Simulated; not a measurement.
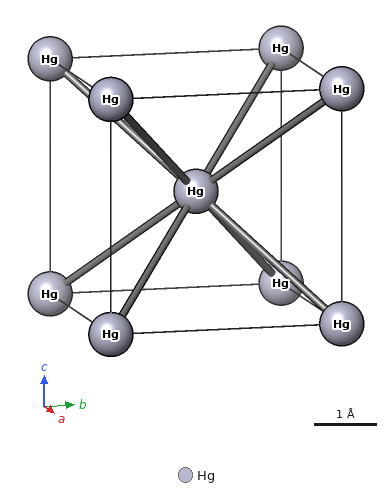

*The starting structure (ball-and-stick view of the cell 2 times as large as that of the calculation, set on its symmetry axes, seen slightly off an axis).*

Near neighbours in the crystal (not all of them lie inside the picture): Hg has 8 Hg at 3.37 Å.

Geometry relaxation of Hg

The run: geometry relaxation of Hg (1 atom in the cell). Method and program: DFT, PBE, PAW with the program's default frozen-core files, scalar-relativistic, no spin polarisation.

The structure was built on a prototype by a generator; it need not be a known phase. It belongs to a series of runs on one base structure; here: bcc relaxed, PAW files.

## Input
```yaml
crystal:
  lattice:
    - [-1.9475973037, 1.9475973037, 1.9475973037]
    - [1.9475973037, -1.9475973037, 1.9475973037]
    - [1.9475973037, 1.9475973037, -1.9475973037]
  atoms:
    - { symbol: Hg, position: [0.0, 0.0, 0.0] }
kpoints:
  mp_grid: { grid: [15, 15, 15] }
scf:
  occupations: { method: fermi_dirac, width: 0.05 }
hamiltonian:
  xc: pbe
  pseudopotentials: { kind: paw }
output:
  forces: true
  stress: true
  write_density: true
  write_potential: true
  elf: true
  volumetric_format: npy
relax:
  f_tol: 0.005
  max_steps: 40
  cell: {}
```

Launched with:
```bash
dft run input.yaml --threads 1 --pin off --max-ram 3072MiB --backend cpu --events-out ev --progress --plain --runs-dir out
```

## Output
```
Engine: dft, aarch64-unknown-linux-gnu
Pseudopotentials: kind: paw
Pseudopotential: Hg, paw, valence charge 20, recommended cutoff 420 eV (normal), Hg.paw
Functional definition: PBE
  parameter kappa = 0.804
  parameter beta = 0.06672455060314922
  exchange = pbe_x(kappa = kappa, mu = beta*pi^2/3)
  correlation = pbe_c(beta = beta)
Crystal: 1 atoms, lattice volume = 29.550 Å³
Basis set: ecut = 420 eV, 603 PW (Γ), exchange–correlation on 48×48×48 points (8 copies of the dense FFT grid, shifted against one another)
Bands: 14, of which v1, the nominal top of the filled ones, is band 10 counted from 1 (9 counted from 0)
Symmetry: 48 space group operations
Space group: Im-3m (ITA 229), of the structure as read, at distance tolerance 3.1e-5 Å
k-points: 120 of 3375
Non-local potential: Hg, projectors of the file, l = 0: 3, l = 1: 2, l = 2: 2, l = 3: 1
PAW form: soft (Blöchl's): semilocal exchange-correlation on the pseudo side does not see the compensation charge
PAW one-centre angular grid: Hg, 590 points (default); XC on 64 Gauss nodes
Initial density: superposition of atomic densities (neutral atoms: chi_scale 0, normalization atom), corrected by the library's trained network
Initial wavefunctions: pseudopotential atomic-orbital guess
Functional: x = pbe(κ = 0.804, μ = 0.2195149727645171), c = pbe(β = 0.06672455060314922)
SCF iter   1: F=—  HF=-13813.455553 eV  |F-HF|=—  |Δ(HF+E_count)|=         —  Δρ=1.03e-3  dr2=3.69e-4  ethr=1.77e-3  ⟨swp⟩=5.7  Hψ=8951  notcnv=0
preconditioner: auto → none  [insulator: Δε(μ)=0.128 eV  Ē_g=13.651 eV  σ=0.050 eV  W_gap=0.56  n_scr=12 (ndim 8)  ℏωp=23.7 eV  f_vac=0.000  D(μ)=0.12/eV (n_scr^D=0)  ε∞_Penn≈4.0]
SCF iter   2: F=—  HF=-13813.455895 eV  |F-HF|=—  |Δ(HF+E_count)|=   3.42e-4  Δρ=4.82e-4  dr2=3.25e-5  ethr=1.85e-6  ⟨swp⟩=2.5  Hψ=3746  notcnv=0
SCF iter   3: F=—  HF=-13813.455910 eV  |F-HF|=—  |Δ(HF+E_count)|=   1.47e-5  Δρ=1.90e-4  dr2=8.84e-6  ethr=1.62e-7  ⟨swp⟩=2.2  Hψ=2714  notcnv=0
iter 4 did not close the SCF: its close was put off for the readings that it lacked (scf_convergence_deferred on its scf_iter line)
SCF iter   4: F=-13813.455914 eV  HF=-13813.455914 eV  |F-HF|=4.92e-8  |Δ(HF+E_count)|=   3.95e-6  Δρ=2.23e-5  dr2=5.45e-8  ethr=4.42e-8  ⟨swp⟩=2.0  Hψ=2397  notcnv=0
iter 5 did not close the SCF: its close was put off for the readings that it lacked (scf_convergence_deferred on its scf_iter line)
SCF iter   5: F=-13813.455914 eV  HF=-13813.455914 eV  |F-HF|=1.48e-9  |Δ(HF+E_count)|=   6.47e-8  Δρ=2.42e-6  dr2=2.48e-9  ethr=2.73e-10  ⟨swp⟩=2.0  Hψ=2405  notcnv=0
SCF iter   6: F=-13813.455914 eV  HF=-13813.455914 eV  |F-HF|=2.00e-11  |Δ(HF+E_count)|=  3.73e-10  Δρ=2.22e-7  dr2=8.61e-12  ethr=1.24e-11  ⟨swp⟩=4.1  Hψ=7931  notcnv=0
SCF 1 converged in 6 iterations: F = -13813.455914 eV  dr2 = 8.61e-12
  greatest PAW one-centre occupation: 1.000 electrons in one spin orbital (limit 2), on the Hg atom at site 0 (counted from 0), in its partial waves of l = 0
relax step   1: F+E_penalty+E_count = -13813.45591383 eV  Δ(F+E_penalty+E_count) = +0.000e0 eV  max|allowed force component| = 0.000e0 eV/Å  Δτ_max = 0.0000 Å  P = -0.055 GPa  Ω = 29.550 Å³  (6 SCF iters, accepted)
Crystal: 1 atoms, lattice volume = 29.514 Å³
Initial density: handed on by an earlier stage of this run
Initial wavefunctions: those handed on with the density
iter 1 solved again at ethr=8.05e-10 eV; its pass at ethr=3.10e-3 eV (dr2=1.61e-7 eV) is discarded
SCF iter   1: F=—  HF=-13813.455935 eV  |F-HF|=—  |Δ(HF+E_count)|=         —  Δρ=3.57e-5  dr2=5.25e-7  ethr=8.05e-10  ⟨swp⟩=3.2  Hψ=11930  notcnv=0
eigensolver tolerance schedule calibrated: the retry pair's looser diagonalisation under-reported the residual by θ = 0.69 (0.11/decade); ethr = c·dr2/N_el runs at the constant in force after the calibration composes with the one it found (an armed cap, an earlier calibration), c = 9.0e-2
preconditioner: auto → none  [insulator: Δε(μ)=0.128 eV  Ē_g=13.645 eV  σ=0.050 eV  W_gap=0.56  n_scr=12 (ndim 8)  ℏωp=23.7 eV  f_vac=0.000  D(μ)=0.12/eV (n_scr^D=0)  ε∞_Penn≈4.0]
SCF iter   2: F=—  HF=-13813.455935 eV  |F-HF|=—  |Δ(HF+E_count)|=   2.22e-7  Δρ=1.46e-5  dr2=3.13e-8  ethr=8.05e-10  ⟨swp⟩=2.0  Hψ=2762  notcnv=0
SCF iter   3: F=-13813.455935 eV  HF=-13813.455935 eV  |F-HF|=1.61e-9  |Δ(HF+E_count)|=   4.12e-9  Δρ=5.53e-6  dr2=6.36e-9  ethr=3.40e-11  ⟨swp⟩=6.7  Hψ=7802  notcnv=0
SCF 2 converged in 3 iterations: F = -13813.455935 eV  dr2 = 6.36e-9
relax step   2: F+E_penalty+E_count = -13813.45593478 eV  Δ(F+E_penalty+E_count) = -2.095e-5 eV  max|allowed force component| = 0.000e0 eV/Å  Δτ_max = 0.0000 Å  P = -0.040 GPa  Ω = 29.514 Å³  energy of the carried Pulay correction = +1.029e-5 eV  (3 SCF iters, dr2 threshold 7.54e-9 eV, accepted)
Initial wavefunctions: pseudopotential atomic-orbital guess (no wavefunctions were taken with the density)
iter 1 solved again at ethr=1.64e-9 eV; its pass at ethr=3.10e-3 eV (dr2=3.28e-7 eV) is discarded
SCF iter   1: F=—  HF=-13813.455926 eV  |F-HF|=—  |Δ(HF+E_count)|=         —  Δρ=5.41e-6  dr2=6.56e-9  ethr=1.64e-9  ⟨swp⟩=4.3  Hψ=14711  notcnv=0
preconditioner: auto → none  [insulator: Δε(μ)=0.128 eV  Ē_g=13.646 eV  σ=0.050 eV  W_gap=0.56  n_scr=12 (ndim 8)  ℏωp=23.7 eV  f_vac=0.000  D(μ)=0.12/eV (n_scr^D=0)  ε∞_Penn≈4.0]
SCF iter   2: F=—  HF=-13813.455926 eV  |F-HF|=—  |Δ(HF+E_count)|=   5.46e-8  Δρ=2.59e-6  dr2=1.42e-9  ethr=3.28e-11  ⟨swp⟩=2.1  Hψ=2303  notcnv=0
SCF iter   3: F=-13813.455926 eV  HF=-13813.455926 eV  |F-HF|=1.46e-11  |Δ(HF+E_count)|=  7.60e-10  Δρ=2.42e-7  dr2=7.99e-12  ethr=1.00e-12  ⟨swp⟩=4.4  Hψ=8225  notcnv=0
SCF 3 converged in 3 iterations: F = -13813.455926 eV  dr2 = 7.99e-12
relax step   3: F+E_penalty+E_count = -13813.45592558 eV  Δ(F+E_penalty+E_count) = +9.196e-6 eV  max|allowed force component| = 0.000e0 eV/Å  Δτ_max = 0.0000 Å  P = -0.040 GPa  Ω = 29.514 Å³  stress off target by 3.97e-2 GPa  SCF on the basis re-selected at this cell (its energy is not comparable with the rows above)  (3 SCF iters)
```

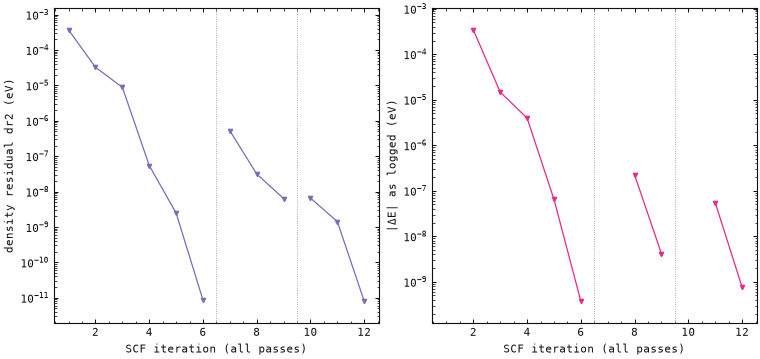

*Convergence of the self-consistent field: density residual dr2 and size of the energy change against the SCF iteration. The dotted lines part the SCF passes of the relaxation: geometry steps, rejected trials and re-solves on a re-selected basis.*

The passes take 6, 3 and 3 iterations.

```
basis re-selected at this cell: Δ(F+E_penalty+E_count) = +9.196e-6 eV, ΔP = +0.000 GPa vs the last step (what re-selecting the basis moved, of the pressure what is left beyond the Pulay correction that the steps carried, after the strain that the cell walked since its last selection, with what the two solves' SCF thresholds leave and, on support functions, any second-order correction that the steps lacked; it is no measure of the basis error at this ecutwfc). This SCF's stress stands 3.97e-2 GPa from its target on what of the cell is left free (relax.cell.stress_tol is 5.00e-2 GPa) and its largest allowed force component is 0.00e0 eV/Å (relax.f_tol is 5.00e-3 eV/Å): within both
SCF converged after 3 iterations
Free energy (F): -13813.455926 eV
Harris-Foulkes:  -13813.455926 eV  (|F-HF|=1.46e-11)
Internal energy: -13813.454864 eV  (E = F + TS)
E sigma→0 (E₀):  -13813.455395 eV
Entropy (-TS):   -0.001062 eV (-1.062 meV/atom)
Fermi energy:    10.850397 eV
--- Per-component energies (eV) ---
  E_band       = -455.923654
  E_kinetic    = 604.658716
  E_local      = -2839.325742  (includes V_loc(G=0)·N_el)
  E_nonlocal   = 72.764140
  E_hartree    = 1206.170153
  E_xc         = -220.279583
  E_vxc        = -261.957240  (∫ρ·V_xc dr)
  E_paw        = -9945.666347  (= ΣΔE_a)
  E_vpaw       = -444.404855  (= ΣTr[D̂ρ^β])
  E_aug_tail   = 0.000917  (compensation charges beyond the density's cutoff)
  E_ewald      = -2691.777117
  E_smearing   = -0.001062  (= −TS)
  E_closure    = 0.000000  (closes the sum)
  Σ components = -13813.455926   (vs F -13813.455926, Δ=0.00e0)
--- Forces (eV/Å), atoms counted from 1 ---
  atom   1  Hg    -0.00000000    -0.00000000     0.00000000
  max |Σ_I F_I| component: 1.31e-31 eV/Å
--- Stress (GPa, compression-positive) ---
       -0.039736      -0.000000       0.000000
       -0.000000      -0.039736       0.000000
       -0.000000       0.000000      -0.039736
  P = ⅓ Tr σ = -0.0397 GPa (-0.397 kbar)
--- Band table (eV; the first three rows and the last of 120) ---
  k-point 0: bands = ["-103.4253", "-51.8665", "-51.8665", "-51.8665", "3.4743", "4.3834", "4.3834", "4.3834", "4.9582", "4.9582", "24.3150", "24.3150", "24.3150", "24.8220"]
  k-point 1: bands = ["-103.4253", "-51.8670", "-51.8667", "-51.8665", "3.5731", "4.3709", "4.3911", "4.4212", "4.9450", "4.9586", "23.1706", "23.9273", "23.9830", "24.6010"]
  k-point 2: bands = ["-103.4252", "-51.8687", "-51.8674", "-51.8664", "3.8386", "4.3356", "4.4390", "4.5298", "4.9144", "4.9599", "20.9762", "23.0239", "23.1529", "24.2822"]
  k-point 119: bands = ["-103.4247", "-51.8774", "-51.8773", "-51.8773", "3.9830", "3.9905", "5.2532", "5.2532", "5.2622", "12.2394", "14.6682", "14.6682", "14.7696", "19.9053"]
--- Relaxed structure (2 steps of the walk, 2 accepted, 1 SCFs on fresh bases) ---
  F+E_penalty+E_count = -13813.45592558 eV   max|allowed force component| = 0.000e0 eV/Å   (the final SCF, on the basis selected at the relaxed cell)
  cell:  # Å, volume = 29.5140 Å³
    - [-1.9468057420579912, 1.9468057420579912, 1.9468057420579912]
    - [1.9468057420579912, -1.9468057420579912, 1.9468057420579912]
    - [1.9468057420579912, 1.9468057420579912, -1.9468057420579912]
  atoms:
    - { symbol: Hg, position: [0.0, 0.0, 0.0] }
```

## File rho_z.tsv
```
# z_ang	rho[e/angstrom^3]
# format = dft-planar-average/11
# lattice	-1.946805742	1.946805742	1.946805742
# lattice	1.946805742	-1.946805742	1.946805742
# lattice	1.946805742	1.946805742	-1.946805742
# sites	1
# site	80	0.000000000	0.000000000	0.000000000
0.000000	1.719541e0
0.140499	1.653159e0
0.280997	1.470857e0
0.421496	1.214117e0
0.561994	9.316580e-1
0.702493	6.662831e-1
0.842992	4.481678e-1
0.983490	2.926374e-1
1.123989	1.973810e-1
1.264487	1.437713e-1
1.404986	1.125305e-1
1.545485	9.590142e-2
1.685983	9.100795e-2
1.826482	9.590142e-2
1.966980	1.125305e-1
2.107479	1.437713e-1
2.247978	1.973810e-1
2.388476	2.926374e-1
2.528975	4.481678e-1
2.669473	6.662831e-1
2.809972	9.316580e-1
2.950471	1.214117e0
3.090969	1.470857e0
3.231468	1.653159e0
```

## File v_z.tsv
```
# z_ang	v_es[eV]	v_tot[eV]
# format = dft-planar-average/11
# xc	pbe
# density_cutoff_ev	1680
# datasets	Hg=:simpson_from_first_knot:soft
# lattice	-1.946805742	1.946805742	1.946805742
# lattice	1.946805742	-1.946805742	1.946805742
# lattice	1.946805742	1.946805742	-1.946805742
# sites	1
# site	80	0.000000000	0.000000000	0.000000000
0.000000	7.618037e-1	-1.185800e1
0.140499	9.353688e-1	-1.158572e1
0.280997	1.470970e0	-1.075953e1
0.421496	2.401707e0	-9.364133e0
0.561994	3.751263e0	-7.408270e0
0.702493	5.487138e0	-4.970690e0
0.842992	7.473216e0	-2.240906e0
0.983490	9.448735e0	4.700687e-1
1.123989	1.109593e1	2.798200e0
1.264487	1.220902e1	4.483843e0
1.404986	1.284717e1	5.536032e0
1.545485	1.318689e1	6.115066e0
1.685983	1.329633e1	6.301338e0
1.826482	1.318689e1	6.115066e0
1.966980	1.284717e1	5.536032e0
2.107479	1.220902e1	4.483843e0
2.247978	1.109593e1	2.798200e0
2.388476	9.448735e0	4.700687e-1
2.528975	7.473216e0	-2.240906e0
2.669473	5.487138e0	-4.970690e0
2.809972	3.751263e0	-7.408270e0
2.950471	2.401707e0	-9.364133e0
3.090969	1.470970e0	-1.075953e1
3.231468	9.353688e-1	-1.158572e1
```

## Trajectory as extended XYZ (Å, eV, eV/Å), 3 frames, from step=1 to step=3
```
1
Lattice="-1.9476 1.9476 1.9476 1.9476 -1.9476 1.9476 1.9476 1.9476 -1.9476" Properties=species:S:1:pos:R:3:forces:R:3 step=1 energy=-13813.45591 pressure_GPa=-0.05
Hg    0.0000    0.0000    0.0000    0.0000   0.0000   0.0000
1
Lattice="-1.9468 1.9468 1.9468 1.9468 -1.9468 1.9468 1.9468 1.9468 -1.9468" Properties=species:S:1:pos:R:3:forces:R:3 step=2 energy=-13813.45593 pressure_GPa=-0.04
Hg    0.0000    0.0000    0.0000    0.0000   0.0000   0.0000
1
Lattice="-1.9468 1.9468 1.9468 1.9468 -1.9468 1.9468 1.9468 1.9468 -1.9468" Properties=species:S:1:pos:R:3:forces:R:3 step=3 energy=-13813.45593 pressure_GPa=-0.04
Hg    0.0000    0.0000    0.0000    0.0000   0.0000   0.0000
```

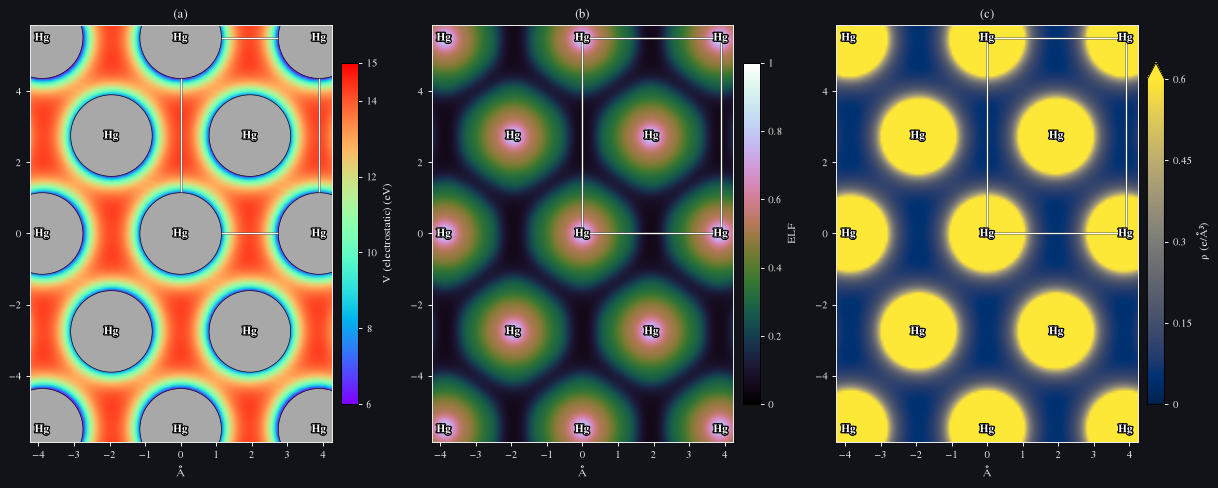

*(a) electrostatic potential (local pseudopotential plus Hartree) felt by an electron; (b) electron localisation function; (c) valence pseudo-density on the (011̄) plane of the conventional cell. Grey discs, where drawn, cover atomic cores.*

Atoms in the plane: Hg. Away from the nuclei the density in this plane falls to 0.05 e/Å³ at its lowest. The strong features right at Hg lie inside the PAW spheres (semicore, d or f shells) and say nothing about bonding. Outside the cores the potential energy rises away from the atoms and is highest about 2.0 Å from the nearest atoms; outside the discs it spans about 7 eV, and its zero is arbitrary. In a PAW calculation such maps are meaningful between the atoms, not at the nuclei.

## Results in brief

| quantity | value |
| --- | --- |
| outcome | converged |
| space group (tolerance 0.01 Å) | Im-3m (229) |
| electrons treated | 20 |
| free energy | −13813.4559 eV |
| Fermi energy | 10.850 eV |
| pressure | −0.04 GPa |
| final volume | 29.51 Å³ |
| largest force (length of the vector) at the end | under 0.001 eV/Å |
| final cell | a = 3.372 Å, b = 3.372 Å, c = 3.372 Å, α = 109.47°, β = 109.47°, γ = 109.47° |
| hardware | 1 thread of Arm Neoverse V1, 24 GiB of memory available, shared host |
| wall time | 6.7 s |
| peak memory | 0.33 GiB |

## Remarks

Spin–orbit coupling is left out, which matters for Hg.
